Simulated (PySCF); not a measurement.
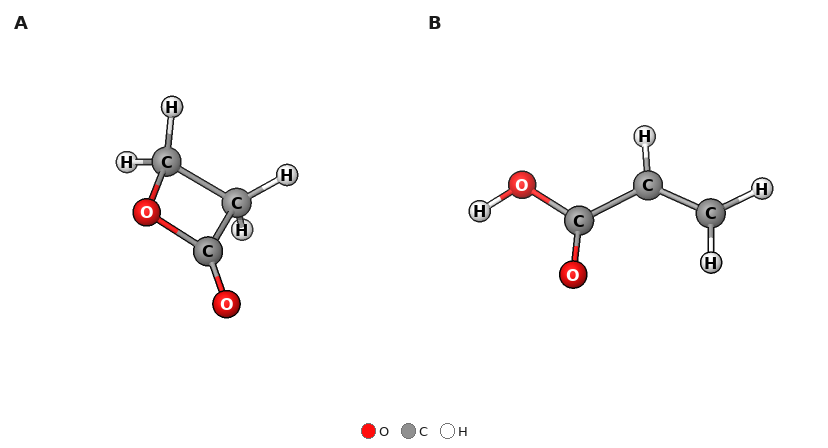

2 stationary structures of one formula. Geometries: PBE0-D3(BJ)/def2-SVP. Electronic energies: PBE0-D3(BJ)/def2-SVP (PySCF 2.14.0), without zero-point energy. No frequency run is at hand to confirm each as a minimum. Each is one conformer, not always the lowest.

> Are they conformers, stereoisomers or constitutional isomers?

They are constitutional isomers of C3H4O2: A `O=C1CCO1`, B `C=CC(=O)O`.

> Rank them by energy, lowest first.

B is lowest; A lies 5.0 kcal/mol above it.

Cost: of two timed runs behind this (PBE0-D3(BJ)/def2-SVP geometry optimisation; inputs of 9 atoms), the shorter needed 30 s of wall time and the longer 39 s, on one thread (processor not recorded).
